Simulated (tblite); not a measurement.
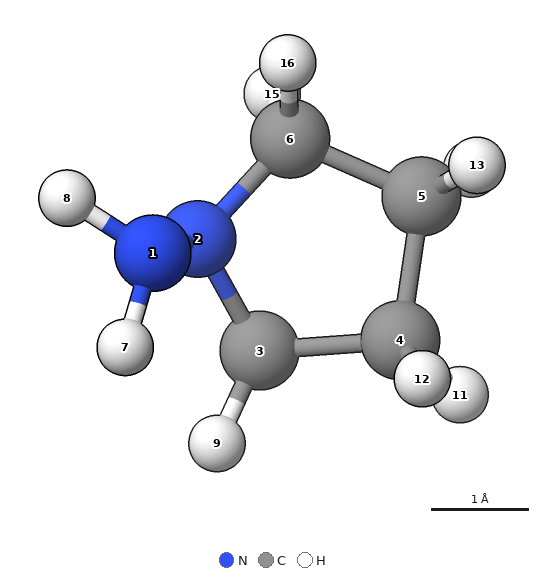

Fig. 1: The input geometry (ball-and-stick view, seen at a tilt; atoms are numbered from 1 in the order of the input). Bond lengths as drawn: C–C 1.49 to 1.52 Å, C–H 1.09 to 1.12 Å, C–N 1.43 Å, H–N 1.05 to 1.06 Å and N–N 1.39 Å.

## Run report: C$_{4}$H$_{10}$N$_{2}$, geometry relaxation (part 1 of 3)

C$_{4}$H$_{10}$N$_{2}$ (1-aminopyrrolidine), SMILES NN1CCCC1, computed with GFN2-xTB geometry optimisation, gas phase (tblite 0.8.0).

## What the program printed
```
step      E/eV     max force
  0    -529.46260    3.299
  1    -529.71987    0.893
  2    -529.75732    0.500
  3    -529.79477    0.394
  4    -529.81403    0.519
  5    -529.83312    0.381
  6    -529.84166    0.236
  7    -529.84754    0.194
  8    -529.85250    0.236
  9    -529.85662    0.236
 10    -529.85993    0.145
 11    -529.86293    0.117
 12    -529.86571    0.122
 13    -529.86821    0.141
 14    -529.87027    0.111
 15    -529.87171    0.086
 16    -529.87250    0.050
 17    -529.87288    0.042
 18    -529.87315    0.047
 19    -529.87348    0.055
 20    -529.87384    0.053
 21    -529.87414    0.044
 22    -529.87436    0.045
 23    -529.87457    0.042
 24    -529.87483    0.045
 25    -529.87516    0.057
 26    -529.87559    0.066
 27    -529.87611    0.064
 28    -529.87670    0.058
 29    -529.87728    0.060
 30    -529.87776    0.057
 31    -529.87822    0.055
 32    -529.87872    0.066
 33    -529.87927    0.061
 34    -529.87968    0.042
 35    -529.87985    0.030
 36    -529.87991    0.015
 37    -529.87994    0.013
 38    -529.87997    0.013
 39    -529.87998    0.009
```

## Trajectory as extended XYZ (Å, eV, eV/Å), 40 frames, from step=0 to step=39
```
16
Properties=species:S:1:pos:R:3:forces:R:3 step=0 energy=-529.46260
N     1.8333    0.4305   -0.6768    2.5590   0.8850  -1.8850
N     0.9646    0.2361    0.3867   -0.0100  -0.9670   2.1550
C     0.3345   -1.0497    0.4255   -0.3840  -0.9480   0.6810
C    -0.9243   -0.9203   -0.4164   -1.1360  -1.2700   0.4940
C    -1.3576    0.4886   -0.0697   -1.4900  -0.0220  -1.5700
C    -0.1342    1.1513    0.4673    0.0280   1.4890   0.9410
H     2.3009   -0.4464   -1.0032   -0.7230   0.7470   0.5690
H     2.6162    1.0424   -0.3080   -0.7330  -0.7170  -0.4720
H     0.9560   -1.8998    0.1281    0.2190   0.3300   0.0140
H    -0.0163   -1.2375    1.4757    0.4580   0.1520  -0.5340
H    -1.6685   -1.6760   -0.0746    0.3200   0.3910  -0.3430
H    -0.7769   -1.0804   -1.4819    0.2600   0.1560   0.0020
H    -1.6598    0.9865   -1.0060   -0.3090  -0.0390   0.4170
H    -2.1730    0.5171    0.6552   -0.0400  -0.0710  -0.2260
H    -0.3349    1.3680    1.5456    0.5410   0.0660  -0.4720
H     0.0323    2.0984   -0.0589    0.4420  -0.1820   0.2280
16
Properties=species:S:1:pos:R:3:forces:R:3 step=1 energy=-529.71987
N     1.8698    0.4431   -0.7037   -0.3230   0.3600  -0.0750
N     0.9645    0.2223    0.4175    0.8190   0.0720   0.3480
C     0.3291   -1.0632    0.4352   -0.4260  -0.3740   0.0570
C    -0.9406   -0.9385   -0.4094   -0.2350  -0.1470  -0.0250
C    -1.3789    0.4883   -0.0921   -0.1940  -0.2040  -0.1650
C    -0.1338    1.1726    0.4808   -0.1900  -0.1610   0.1100
H     2.2906   -0.4357   -0.9951   -0.1270   0.0180   0.1880
H     2.6057    1.0322   -0.3147    0.1040  -0.0730  -0.1270
H     0.9591   -1.8951    0.1283    0.2540   0.1320  -0.0060
H    -0.0097   -1.2353    1.4681    0.2640  -0.0400  -0.0240
H    -1.6639   -1.6704   -0.0795   -0.2910  -0.2170  -0.0640
H    -0.7732   -1.0782   -1.4818    0.1930   0.0620   0.1980
H    -1.6642    0.9860   -1.0000   -0.4960   0.2520  -0.2810
H    -2.1736    0.5161    0.6520   -0.1670  -0.0370  -0.2390
H    -0.3272    1.3690    1.5389    0.2980   0.2260   0.0370
H     0.0386    2.0958   -0.0557    0.5170   0.1320   0.0680
16
Properties=species:S:1:pos:R:3:forces:R:3 step=2 energy=-529.75732
N     1.8683    0.4499   -0.7075   -0.3930   0.0990  -0.0240
N     0.9771    0.2220    0.4259    0.1920  -0.0370   0.2580
C     0.3219   -1.0703    0.4370   -0.0470  -0.0110  -0.1040
C    -0.9458   -0.9425   -0.4091   -0.0780  -0.0190  -0.0040
C    -1.3840    0.4851   -0.0968   -0.0200  -0.0510  -0.0990
C    -0.1367    1.1722    0.4838    0.0260  -0.2010  -0.0980
H     2.2876   -0.4344   -0.9914   -0.1320   0.0790   0.1470
H     2.6063    1.0301   -0.3174    0.1900   0.0330  -0.1000
H     0.9634   -1.8926    0.1282    0.1960   0.0760  -0.0110
H    -0.0050   -1.2357    1.4670    0.1780  -0.0850   0.1270
H    -1.6680   -1.6732   -0.0810   -0.3280  -0.2540  -0.0540
H    -0.7698   -1.0770   -1.4788    0.1750   0.0220   0.1370
H    -1.6723    0.9898   -1.0038   -0.4260   0.1740  -0.1950
H    -2.1762    0.5154    0.6480   -0.1950  -0.0390  -0.2070
H    -0.3218    1.3726    1.5388    0.2200   0.2110   0.1070
H     0.0472    2.0976   -0.0543    0.4400   0.0030   0.1180
16
Properties=species:S:1:pos:R:3:forces:R:3 step=3 energy=-529.79477
N     1.8599    0.4583   -0.7134   -0.2380  -0.0200   0.2530
N     0.9905    0.2193    0.4419   -0.3720  -0.0370  -0.0830
C     0.3156   -1.0764    0.4361    0.2570   0.1810  -0.0250
C    -0.9530   -0.9475   -0.4083    0.0150   0.0130   0.0490
C    -1.3899    0.4816   -0.1051    0.0880   0.1720  -0.0360
C    -0.1377    1.1683    0.4842    0.1670  -0.0920  -0.0590
H     2.2809   -0.4302   -0.9840   -0.1200   0.0740   0.0540
H     2.6111    1.0286   -0.3226    0.0430   0.0160  -0.1690
H     0.9721   -1.8883    0.1279    0.0990   0.0360  -0.0270
H     0.0038   -1.2382    1.4692    0.1080  -0.1250   0.1460
H    -1.6796   -1.6818   -0.0840   -0.2040  -0.1420  -0.0940
H    -0.7622   -1.0754   -1.4729    0.1350  -0.0370   0.0280
H    -1.6902    0.9972   -1.0112   -0.2610   0.0200  -0.0110
H    -2.1836    0.5138    0.6391   -0.1580  -0.0310  -0.1790
H    -0.3113    1.3810    1.5412    0.1110   0.1400   0.0180
H     0.0661    2.0985   -0.0496    0.3310  -0.1650   0.1360
16
Properties=species:S:1:pos:R:3:forces:R:3 step=4 energy=-529.81403
N     1.8520    0.4638   -0.7119   -0.0990  -0.1470   0.2520
N     0.9927    0.2175    0.4493   -0.4830  -0.0070  -0.1900
C     0.3157   -1.0780    0.4363    0.2450   0.1590   0.0560
C    -0.9575   -0.9508   -0.4068    0.0680   0.0420   0.0600
C    -1.3925    0.4826   -0.1108    0.0920   0.1800   0.0350
C    -0.1358    1.1652    0.4846    0.1220   0.0180  -0.0130
H     2.2748   -0.4266   -0.9788   -0.1440   0.0950   0.0090
H     2.6137    1.0274   -0.3290   -0.0240   0.0420  -0.1420
H     0.9788   -1.8850    0.1272    0.0510   0.0270  -0.0390
H     0.0110   -1.2417    1.4724    0.0870  -0.1340   0.1040
H    -1.6893   -1.6886   -0.0876   -0.0800  -0.0250  -0.1170
H    -0.7555   -1.0751   -1.4690    0.0990  -0.0650  -0.0040
H    -1.7050    1.0017   -1.0154   -0.1340  -0.0510   0.0680
H    -2.1904    0.5123    0.6308   -0.1030  -0.0130  -0.1550
H    -0.3031    1.3882    1.5422    0.0370   0.0850  -0.0270
H     0.0828    2.0962   -0.0447    0.2660  -0.2050   0.1030
16
Properties=species:S:1:pos:R:3:forces:R:3 step=5 energy=-529.83312
N     1.8417    0.4668   -0.7058    0.0410  -0.1130   0.1390
N     0.9878    0.2159    0.4537   -0.3490   0.0100  -0.1530
C     0.3187   -1.0782    0.4385    0.0900   0.0400   0.0970
C    -0.9613   -0.9537   -0.4041    0.1050   0.0640   0.0460
C    -1.3941    0.4865   -0.1160    0.0470   0.0990   0.0710
C    -0.1327    1.1626    0.4856   -0.0240   0.1150   0.0220
H     2.2649   -0.4208   -0.9728   -0.1260  -0.0070  -0.0560
H     2.6157    1.0270   -0.3388   -0.1160   0.0530  -0.0730
H     0.9874   -1.8806    0.1255    0.0050   0.0370  -0.0440
H     0.0211   -1.2483    1.4772    0.0690  -0.1320   0.0580
H    -1.7010   -1.6961   -0.0941    0.0750   0.1240  -0.1280
H    -0.7461   -1.0761   -1.4646    0.0570  -0.0760   0.0000
H    -1.7239    1.0057   -1.0188    0.0260  -0.1060   0.1260
H    -2.1996    0.5105    0.6183   -0.0430   0.0140  -0.0850
H    -0.2934    1.3978    1.5424   -0.0480   0.0300  -0.0340
H     0.1071    2.0898   -0.0376    0.1910  -0.1520   0.0140
16
Properties=species:S:1:pos:R:3:forces:R:3 step=6 energy=-529.84166
N     1.8372    0.4666   -0.7003    0.0420  -0.0740  -0.0030
N     0.9802    0.2157    0.4529   -0.1200   0.0180  -0.0290
C     0.3212   -1.0778    0.4411   -0.0340  -0.0450   0.0760
C    -0.9610   -0.9537   -0.4022    0.0920   0.0610   0.0190
C    -1.3939    0.4898   -0.1170    0.0010   0.0120   0.0650
C    -0.1321    1.1632    0.4864   -0.1050   0.1030   0.0260
H     2.2582   -0.4187   -0.9712   -0.1070  -0.0670  -0.0720
H     2.6146    1.0278   -0.3445   -0.1190   0.0650  -0.0010
H     0.9915   -1.8779    0.1240   -0.0060   0.0460  -0.0420
H     0.0271   -1.2538    1.4805    0.0590  -0.1220   0.0410
H    -1.7050   -1.6973   -0.0994    0.1210   0.1700  -0.1100
H    -0.7407   -1.0779   -1.4624    0.0470  -0.0580   0.0200
H    -1.7322    1.0058   -1.0183    0.0870  -0.0940   0.1000
H    -2.2047    0.5100    0.6110   -0.0240   0.0230  -0.0260
H    -0.2898    1.4029    1.5421   -0.0850   0.0180  -0.0090
H     0.1218    2.0845   -0.0342    0.1500  -0.0570  -0.0540
16
Properties=species:S:1:pos:R:3:forces:R:3 step=7 energy=-529.84754
N     1.8345    0.4649   -0.6967   -0.0070  -0.0110  -0.0850
N     0.9731    0.2160    0.4517    0.0760   0.0130   0.0810
C     0.3223   -1.0782    0.4440   -0.0910  -0.0720   0.0420
C    -0.9588   -0.9523   -0.4007    0.0620   0.0480  -0.0070
C    -1.3935    0.4921   -0.1160   -0.0270  -0.0500   0.0440
C    -0.1338    1.1652    0.4872   -0.0980   0.0570   0.0150
H     2.2521   -0.4190   -0.9718   -0.0790  -0.1050  -0.0690
H     2.6116    1.0298   -0.3479   -0.1120   0.0500   0.0390
H     0.9939   -1.8753    0.1221   -0.0060   0.0450  -0.0390
H     0.0318   -1.2598    1.4837    0.0470  -0.1080   0.0330
H    -1.7052   -1.6947   -0.1048    0.1000   0.1490  -0.0730
H    -0.7364   -1.0802   -1.4607    0.0540  -0.0250   0.0290
H    -1.7354    1.0039   -1.0161    0.1000  -0.0550   0.0350
H    -2.2084    0.5101    0.6062   -0.0220   0.0200   0.0270
H    -0.2895    1.4064    1.5419   -0.1000   0.0250   0.0170
H     0.1340    2.0801   -0.0333    0.1030   0.0190  -0.0920
16
Properties=species:S:1:pos:R:3:forces:R:3 step=8 energy=-529.85250
N     1.8320    0.4630   -0.6951   -0.0680   0.0120  -0.1080
N     0.9680    0.2164    0.4520    0.1850   0.0050   0.1470
C     0.3220   -1.0794    0.4471   -0.0740  -0.0500   0.0150
C    -0.9555   -0.9500   -0.3996    0.0280   0.0290  -0.0230
C    -1.3934    0.4933   -0.1143   -0.0320  -0.0660   0.0170
C    -0.1366    1.1679    0.4879   -0.0240   0.0070   0.0090
H     2.2454   -0.4215   -0.9738   -0.0600  -0.0900  -0.0490
H     2.6069    1.0324   -0.3499   -0.0980   0.0190   0.0490
H     0.9956   -1.8724    0.1198   -0.0040   0.0350  -0.0340
H     0.0366   -1.2670    1.4871    0.0300  -0.0920   0.0230
H    -1.7035   -1.6896   -0.1107    0.0390   0.0840  -0.0250
H    -0.7317   -1.0826   -1.4588    0.0690   0.0160   0.0230
H    -1.7360    1.0012   -1.0135    0.0880  -0.0090  -0.0370
H    -2.2120    0.5106    0.6028   -0.0200   0.0090   0.0670
H    -0.2914    1.4098    1.5421   -0.1010   0.0390   0.0230
H     0.1459    2.0767   -0.0344    0.0410   0.0530  -0.0970
16
Properties=species:S:1:pos:R:3:forces:R:3 step=9 energy=-529.85662
N     1.8286    0.4613   -0.6956   -0.1080   0.0130  -0.0690
N     0.9662    0.2167    0.4551    0.1800  -0.0070   0.1520
C     0.3210   -1.0810    0.4501   -0.0100  -0.0030   0.0050
C    -0.9520   -0.9474   -0.3990    0.0030   0.0080  -0.0210
C    -1.3938    0.4934   -0.1124   -0.0090  -0.0340  -0.0050
C    -0.1390    1.1705    0.4886    0.0650  -0.0270   0.0080
H     2.2383   -0.4250   -0.9765   -0.0450  -0.0430  -0.0240
H     2.6007    1.0351   -0.3509   -0.0890  -0.0220   0.0250
H     0.9970   -1.8692    0.1171   -0.0040   0.0170  -0.0300
H     0.0413   -1.2752    1.4907    0.0110  -0.0720   0.0060
H    -1.7014   -1.6837   -0.1164   -0.0280   0.0050   0.0180
H    -0.7261   -1.0844   -1.4568    0.0830   0.0540   0.0050
H    -1.7348    0.9985   -1.0119    0.0680   0.0250  -0.0840
H    -2.2155    0.5112    0.6011   -0.0020  -0.0040   0.0790
H    -0.2951    1.4136    1.5426   -0.0880   0.0510   0.0050
H     0.1570    2.0744   -0.0371   -0.0280   0.0400  -0.0710
16
Properties=species:S:1:pos:R:3:forces:R:3 step=10 energy=-529.85993
N     1.8240    0.4599   -0.6972   -0.1150  -0.0100  -0.0040
N     0.9675    0.2167    0.4604    0.0950  -0.0150   0.1080
C     0.3203   -1.0822    0.4529    0.0520   0.0320   0.0080
C    -0.9491   -0.9452   -0.3988   -0.0090  -0.0080  -0.0040
C    -1.3943    0.4931   -0.1111    0.0270   0.0180  -0.0180
C    -0.1395    1.1724    0.4895    0.1090  -0.0400   0.0150
H     2.2315   -0.4283   -0.9790   -0.0390   0.0130  -0.0040
H     2.5939    1.0367   -0.3515   -0.0750  -0.0500  -0.0150
H     0.9981   -1.8663    0.1143   -0.0030   0.0000  -0.0250
H     0.0454   -1.2833    1.4936   -0.0050  -0.0530  -0.0110
H    -1.7002   -1.6788   -0.1207   -0.0640  -0.0500   0.0410
H    -0.7200   -1.0848   -1.4552    0.0870   0.0780  -0.0090
H    -1.7325    0.9968   -1.0121    0.0520   0.0380  -0.0880
H    -2.2183    0.5115    0.6012    0.0320  -0.0120   0.0600
H    -0.2998    1.4177    1.5429   -0.0640   0.0580  -0.0210
H     0.1654    2.0730   -0.0405   -0.0790   0.0020  -0.0320
16
Properties=species:S:1:pos:R:3:forces:R:3 step=11 energy=-529.86293
N     1.8180    0.4585   -0.6988   -0.0950  -0.0300   0.0580
N     0.9705    0.2164    0.4673   -0.0190  -0.0210   0.0430
C     0.3205   -1.0828    0.4556    0.0790   0.0380   0.0150
C    -0.9468   -0.9436   -0.3986   -0.0090  -0.0190   0.0180
C    -1.3942    0.4932   -0.1104    0.0600   0.0550  -0.0240
C    -0.1380    1.1734    0.4908    0.0930  -0.0320   0.0200
H     2.2245   -0.4310   -0.9814   -0.0360   0.0540   0.0080
H     2.5862    1.0371   -0.3524   -0.0540  -0.0590  -0.0580
H     0.9989   -1.8637    0.1112    0.0020  -0.0140  -0.0190
H     0.0490   -1.2915    1.4958   -0.0160  -0.0350  -0.0220
H    -1.7003   -1.6754   -0.1237   -0.0620  -0.0720   0.0420
H    -0.7127   -1.0835   -1.4539    0.0770   0.0880  -0.0080
H    -1.7293    0.9960   -1.0139    0.0430   0.0370  -0.0570
H    -2.2200    0.5116    0.6023    0.0760  -0.0110   0.0180
H    -0.3051    1.4224    1.5427   -0.0310   0.0600  -0.0410
H     0.1713    2.0718   -0.0441   -0.1060  -0.0380   0.0060
16
Properties=species:S:1:pos:R:3:forces:R:3 step=12 energy=-529.86571
N     1.8106    0.4567   -0.6993   -0.0590  -0.0380   0.0870
N     0.9733    0.2157    0.4746   -0.1080  -0.0220  -0.0120
C     0.3218   -1.0830    0.4585    0.0580   0.0110   0.0160
C    -0.9448   -0.9424   -0.3981   -0.0020  -0.0220   0.0320
C    -1.3930    0.4941   -0.1102    0.0750   0.0560  -0.0240
C    -0.1353    1.1738    0.4924    0.0280  -0.0130   0.0200
H     2.2175   -0.4325   -0.9834   -0.0340   0.0660   0.0130
H     2.5780    1.0363   -0.3543   -0.0230  -0.0450  -0.0850
H     0.9998   -1.8615    0.1081    0.0100  -0.0220  -0.0110
H     0.0519   -1.2997    1.4973   -0.0220  -0.0200  -0.0230
H    -1.7014   -1.6734   -0.1257   -0.0280  -0.0600   0.0270
H    -0.7046   -1.0806   -1.4527    0.0540   0.0830   0.0080
H    -1.7253    0.9959   -1.0166    0.0400   0.0280  -0.0100
H    -2.2198    0.5116    0.6038    0.1120  -0.0010  -0.0270
H    -0.3107    1.4280    1.5417    0.0030   0.0570  -0.0420
H     0.1745    2.0700   -0.0474   -0.1020  -0.0590   0.0320
16
Properties=species:S:1:pos:R:3:forces:R:3 step=13 energy=-529.86821
N     1.8025    0.4546   -0.6983   -0.0210  -0.0240   0.0710
N     0.9745    0.2148    0.4813   -0.1350  -0.0180  -0.0350
C     0.3236   -1.0833    0.4613    0.0040  -0.0330   0.0110
C    -0.9431   -0.9418   -0.3971    0.0070  -0.0180   0.0300
C    -1.3906    0.4957   -0.1105    0.0640   0.0220  -0.0230
C    -0.1326    1.1738    0.4942   -0.0500   0.0060   0.0140
H     2.2105   -0.4329   -0.9851   -0.0330   0.0450   0.0110
H     2.5702    1.0348   -0.3575    0.0090  -0.0150  -0.0900
H     1.0008   -1.8600    0.1050    0.0170  -0.0210   0.0000
H     0.0541   -1.3076    1.4983   -0.0240  -0.0110  -0.0120
H    -1.7027   -1.6728   -0.1269    0.0200  -0.0290   0.0020
H    -0.6962   -1.0762   -1.4514    0.0260   0.0660   0.0290
H    -1.7209    0.9966   -1.0194    0.0400   0.0180   0.0320
H    -2.2174    0.5116    0.6046    0.1210   0.0130  -0.0570
H    -0.3158    1.4342    1.5401    0.0290   0.0500  -0.0220
H     0.1754    2.0676   -0.0500   -0.0750  -0.0520   0.0370
```
